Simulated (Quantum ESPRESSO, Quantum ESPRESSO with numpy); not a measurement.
# Carriers in AlGaP2 ([001] superlattice of 2 + 2 monolayers, cell built by hand), part 7 of 7

Wanted: the gap, valleys, effective masses and constant-relaxation-time transport of AlGaP2 ([001] superlattice of 2 + 2 monolayers, cell built by hand).

Quantum ESPRESSO 7.5; DFT PBEsol, scalar-relativistic, plane waves, GBRV ultrasoft pseudopotentials.

So far. Step 6 (Bands along a path): The path shows an indirect gap of 1.42 eV (valence top at Γ, conduction bottom at M). The least direct gap is 1.44 eV. Step 7 (Curvature at the band edges): The refined gap is 1.423 eV, within a few meV of the value on the ground-state mesh.

The structure was built from a prototype and need not be the compound's stable phase.

## Step 8: Boltzmann transport at constant relaxation time

Boltzmann transport with one relaxation time: doping only moves the chemical potential, and τ drops out of the Seebeck and Hall coefficients.

This step: DFT PBEsol, scalar-relativistic, plane waves, GBRV ultrasoft pseudopotentials (Quantum ESPRESSO with numpy post-processing).

Numbers from this step:

```
hole density-of-states mass at 300 K     : 1.54 m_e, all valleys
electron density-of-states mass at 300 K : 0.633 m_e, all valleys; rough where light
gap used                                 : 1.423 eV
```

Rigid bands, constant relaxation time; rows that the mesh does not resolve are left out; y agrees with x. Transport, by row, the first 40 of 48 rows:

```csv
T (K),"doping (cm^-3, + holes)",mu - E_VBM (eV),S x (uV/K),S z (uV/K),sigma/tau x (1/(Ω m s)),sigma/tau z (1/(Ω m s)),kappa_e/tau x (W/(m K s)),kappa_e/tau z (W/(m K s)),S² sigma/tau x (W/(m K² s)),S² sigma/tau z (W/(m K² s)),"R_H, B along z (cm³/C)",Lorenz number (1e-8 V²/K²),conductivity mass (m_e),minority/majority carriers,mean S with tau ~ 1/DOS (uV/K)
300,-1.00e21,1.77,-32.6,-42.1,6.07e19,4.70e19,4.40e14,3.41e14,6.46e10,8.31e10,-0.00357,2.42,0.502,8.90e-32,-19.6
300,-3.00e20,1.598,-64.3,-63.6,2.15e19,1.46e19,1.44e14,1.02e14,8.89e10,5.88e10,-0.0173,2.26,0.441,2.30e-28,-36.9
300,-1.00e20,1.514,-121.5,-116.3,7.65e18,5.44e18,4.80e13,3.39e13,1.13e11,7.36e10,-0.0583,2.09,0.407,1.80e-26,-76.2
300,-3.00e19,1.458,-200.5,-193.5,2.36e18,1.73e18,1.46e13,1.06e13,9.46e10,6.49e10,-0.205,2.06,0.394,5.10e-25,-132.4
300,-1.00e19,1.422,-284.3,-273.8,7.92e17,5.98e17,4.87e12,3.70e12,6.40e10,4.48e10,-0.627,2.06,0.388,6.30e-24,-202.5
300,-3.00e18,1.387,-383.5,-370.5,2.38e17,1.83e17,1.47e12,1.14e12,3.50e10,2.51e10,-2.1,2.06,0.385,7.90e-23,-294.2
300,-1.00e18,1.358,-476.8,-462.8,7.94e16,6.15e16,4.89e11,3.83e11,1.80e10,1.32e10,-6.32,2.06,0.384,7.40e-22,-384.9
300,-1.00e17,1.298,-674.6,-660,7.94e15,6.17e15,4.89e10,3.85e10,3.61e9,2.69e9,-63.2,2.06,0.383,7.50e-20,-581.5
300,1.00e17,0.1596,779.4,766.9,5.19e15,5.16e15,3.08e10,3.26e10,3.15e9,3.04e9,56,2.02,0.544,7.50e-20,700.9
300,1.00e18,0.0999,581.2,568.8,5.19e16,5.16e16,3.08e11,3.26e11,1.75e10,1.67e10,5.6,2.02,0.544,7.50e-22,502.9
300,3.00e18,0.0712,486.9,474.9,1.56e17,1.55e17,9.22e11,9.75e11,3.70e10,3.49e10,1.86,2.02,0.544,8.20e-23,409.2
300,1.00e19,0.039,384.3,373.6,5.21e17,5.13e17,3.07e12,3.22e12,7.70e10,7.16e10,0.557,2.01,0.544,7.10e-24,308.8
300,3.00e19,0.0076,292.9,285.2,1.57e18,1.52e18,9.20e12,9.45e12,1.35e11,1.24e11,0.184,1.99,0.543,7.00e-25,223.8
300,1.00e20,-0.0328,198,196.5,5.32e18,5.00e18,3.06e13,2.96e13,2.08e11,1.93e11,0.054,1.94,0.541,4.40e-26,150
300,3.00e20,-0.0853,117.2,117.7,1.62e19,1.54e19,9.63e13,8.68e13,2.23e11,2.13e11,0.0173,1.95,0.53,1.90e-27,98.4
300,1.00e21,-0.2018,47.7,42.2,5.44e19,4.82e19,3.69e14,3.29e14,1.24e11,8.59e10,0.0048,2.26,0.538,6.40e-30,24.3
600,-1.00e21,1.762,-66.7,-74.7,6.05e19,4.71e19,8.70e14,6.30e14,2.69e11,2.63e11,-0.00356,2.35,0.503,2.50e-16,-35.5
600,-3.00e20,1.582,-120.2,-125.4,2.06e19,1.44e19,2.58e14,1.95e14,2.97e11,2.27e11,-0.0163,2.13,0.456,2.70e-14,-77.4
600,-1.00e20,1.483,-195.1,-194.7,7.25e18,5.10e18,8.42e13,6.37e13,2.76e11,1.94e11,-0.0542,1.97,0.431,5.50e-13,-139.3
600,-3.00e19,1.404,-289.8,-287,2.22e18,1.58e18,2.51e13,1.91e13,1.87e11,1.30e11,-0.188,1.92,0.421,8.50e-12,-223.4
600,-1.00e19,1.343,-381.5,-377.7,7.45e17,5.34e17,8.38e12,6.38e12,1.08e11,7.62e10,-0.57,1.9,0.418,8.40e-11,-310.4
600,-3.00e18,1.278,-484.1,-479.9,2.24e17,1.61e17,2.52e12,1.92e12,5.25e10,3.71e10,-1.91,1.9,0.416,9.60e-10,-411.2
600,-1.00e18,1.221,-578.4,-574.1,7.47e16,5.38e16,8.39e11,6.39e11,2.50e10,1.77e10,-5.73,1.9,0.416,8.80e-9,-505
600,-1.00e17,1.102,-776.7,-772.3,7.48e15,5.38e15,8.39e10,6.40e10,4.51e9,3.21e9,-57.3,1.9,0.416,8.80e-7,-703
600,1.00e17,0.381,861.8,855.4,5.33e15,4.99e15,5.28e10,4.63e10,3.96e9,3.65e9,52.1,1.62,0.54,8.80e-7,813.1
600,1.00e18,0.2618,663.4,657,5.33e16,4.99e16,5.27e11,4.62e11,2.35e10,2.15e10,5.21,1.62,0.54,8.80e-9,614.8
600,3.00e18,0.2048,568.8,562.4,1.60e17,1.50e17,1.58e12,1.39e12,5.17e10,4.74e10,1.74,1.62,0.54,9.70e-10,520.4
600,1.00e19,0.1419,465.2,458.9,5.33e17,4.99e17,5.28e12,4.62e12,1.15e11,1.05e11,0.52,1.62,0.54,8.60e-11,417.5
600,3.00e19,0.0831,371.1,364.9,1.60e18,1.50e18,1.59e13,1.38e13,2.20e11,1.99e11,0.173,1.62,0.54,9.30e-12,325.1
600,1.00e20,0.0141,269,263.1,5.35e18,4.97e18,5.36e13,4.60e13,3.87e11,3.44e11,0.0515,1.63,0.54,7.30e-13,228
600,3.00e20,-0.062,178.4,171.8,1.61e19,1.48e19,1.67e14,1.40e14,5.12e11,4.36e11,0.0168,1.68,0.54,5.60e-14,144.4
600,1.00e21,-0.1903,89.4,79.3,5.16e19,4.50e19,5.99e14,4.83e14,4.12e11,2.83e11,0.0049,1.89,0.571,1.40e-15,53.2
900,-1.00e21,1.746,-101.8,-100.8,6.02e19,4.61e19,1.32e15,8.45e14,6.24e11,4.68e11,-0.00354,2.32,0.508,5.10e-11,-52.3
900,-3.00e20,1.554,-166.7,-172.4,1.98e19,1.43e19,3.79e14,2.69e14,5.50e11,4.24e11,-0.0152,2.12,0.471,2.00e-9,-113
900,-1.00e20,1.435,-247.9,-251.5,6.87e18,4.91e18,1.23e14,9.02e13,4.23e11,3.11e11,-0.0498,2.01,0.453,2.80e-8,-187
900,-3.00e19,1.329,-346.4,-348.7,2.10e18,1.50e18,3.67e13,2.71e13,2.51e11,1.82e11,-0.171,1.96,0.446,3.70e-7,-280.8
900,-1.00e19,1.24,-439.5,-441.3,7.02e17,5.02e17,1.22e13,9.06e12,1.36e11,9.78e10,-0.519,1.95,0.444,3.50e-6,-372.1
900,-3.00e18,1.146,-542.6,-544.3,2.11e17,1.51e17,3.68e12,2.74e12,6.21e10,4.47e10,-1.74,1.96,0.443,3.90e-5,-474.5
900,-1.00e18,1.06,-636.6,-638.1,7.04e16,5.04e16,1.29e12,9.67e11,2.85e10,2.05e10,-5.21,2.06,0.442,3.50e-4,-568.6
900,-1.00e17,0.8841,-784.3,-774.1,7.45e15,5.37e15,7.69e11,6.65e11,4.58e9,3.22e9,-47.2,12.1,-,0.033,-743.9
```

Mean of the diagonal. Table of Seebeck coefficient by p-type doping:

```csv
p-type doping (cm^-3),300 K (μV/K),600 K (μV/K),900 K (μV/K)
1.0e17,775,860,816
1.0e18,577,661,702
3.0e18,483,567,608
1.0e19,381,463,504
3.0e19,290,369,410
1.0e20,198,267,307
3.0e20,117,176,214
1.0e21,45.9,86,118
```

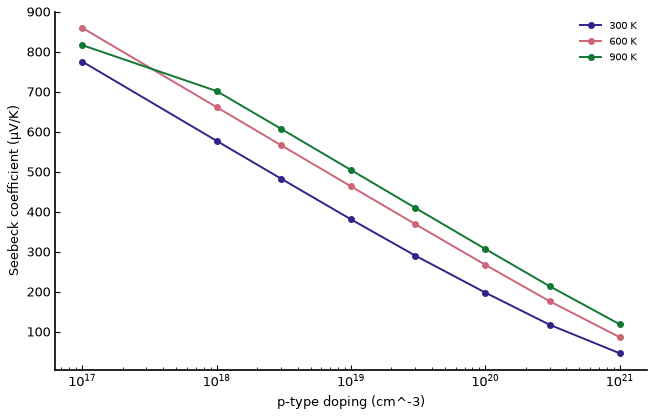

Seebeck coefficient, plotted against p-type doping.

The density of states has structure finer than the step of the table below, so its rows give means over 0.25 eV, whole bins alone (the curve runs from -1.5 to 2.92 eV). Peaks (eV: height): -1.320: 6.02, -0.980: 6.03.

The density of states by energy, zero at the valence-band maximum; means over each step:

```csv
energy (eV),density of states (states/eV/cell)
-1.25,5.59
-1.00,5.18
-0.75,3.19
-0.50,2.13
-0.25,1.42
0.00,0.320
0.25,0
0.50,0
0.75,0
1.00,0
1.25,0
1.50,0.242
1.75,0.783
2.00,1.50
2.25,2.75
2.50,3.57
2.75,5.10
```

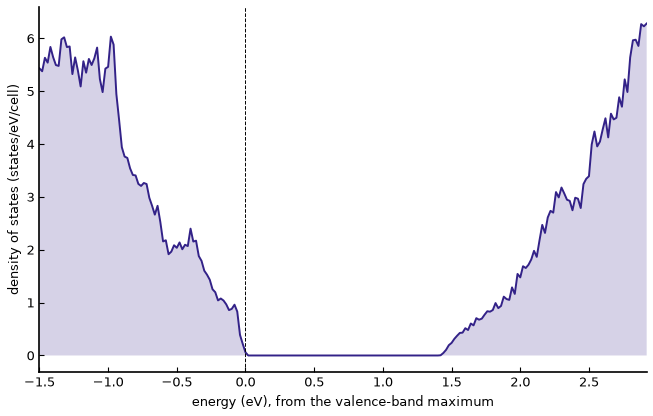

Density of states, plotted against energy.

Settings: bands on 14×14×6 points, 951 star functions (5 a point), sums on 90×90×33; no shift of the gap.

The thermal density-of-states mass of electrons, 0.63 mₑ, differs from 0.35 mₑ from the curvature and the valley count: further valleys within a few kT add their states.

## Step 9: Summary of results

| Quantity | Value |
| --- | --- |
| gap | 1.423 eV, indirect |
| valence-band maximum | Γ |
| conduction-band minimum | M |
| electron masses (mₑ) | 0.248, 0.418, 0.418 |
| hole masses along [100], from the top branch down (mₑ) | 3.78, 0.12, 0.396 |
| hole masses along [001], from the top branch down (mₑ) | 0.46, 0.46, 0.152 |
| Seebeck coefficient at 300 K, n-type 1e19 cm⁻³ (x, y, z) | -284, -284, -274 µV/K |
| Seebeck coefficient at 300 K, p-type 1e19 cm⁻³ (x, y, z) | 384, 384, 374 µV/K |

In words: AlGaP2 ([001] superlattice of 2 + 2 monolayers, cell built by hand) has an indirect gap of 1.42 eV at this level, from Γ to M, with conductivity masses of 0.34 mₑ (from the curvature) for electrons and 0.54 mₑ (thermal average) for holes. The conduction valley is anisotropic: its heaviest mass is 1.7 times its lightest. A second conduction valley lies only 0.014 eV higher, about kT at 300 K or less and within the error of the functional, so it shares the electrons and the place of the minimum is not settled. The valence top is 2-fold degenerate, so holes have several branches whose masses depend on direction. At 1e20 cm⁻³ and 300 K the power factor over τ is larger for holes, by a factor of 2.0; equal relaxation times are assumed, which favours heavy bands. Between 1e17 and 1e18 cm⁻³ the Seebeck coefficient of holes falls by 198 µV/K, the (k/e) ln 10 = 198 µV/K a decade of a non-degenerate gas. Semilocal functionals usually give gaps that are too small, and light masses that are too light along with them. Spin–orbit coupling is left out, which can shift and split bands of the heavier elements. The cell was built by hand with ideal stacking and relaxed free-standing, without a substrate.

Measured cost of this study's runs, whether or not they are used above (Quantum ESPRESSO's pw.x, PBEsol, AlGaP2, 8 atoms, cutoff 45 Ry), all on 4 MPI ranks of Arm Neoverse V2, shared host:

| run | k-mesh | dense mesh | runs | wall time |
| --- | --- | --- | --- | --- |
| SCF | 6×6×2 | – | 2 | 30 to 33 s each |
| cell relaxation | 6×6×2 | – | 1 | 4.4 min |
| states at fixed density | 14×14×6 | 14×14×6 | 1 | 2.9 min |
| bands at fixed density | – | – | 2 | 95 s to 4.3 min each |

Each time is that of one step. Some steps read the files of earlier runs, which need not all be listed here.

[Launcher and loader lines and one remark on files are left out of these logs.]

[Logs are printed without paths, hosts, clocks, repeated set-up lines and the standing remarks that a program may print on its own settings, such as how far it seeks lower states.]

[Hosts, paths, dates, database ids (printed as entryN), source tags and the programs' standing remarks are cut or masked in the printed files.]
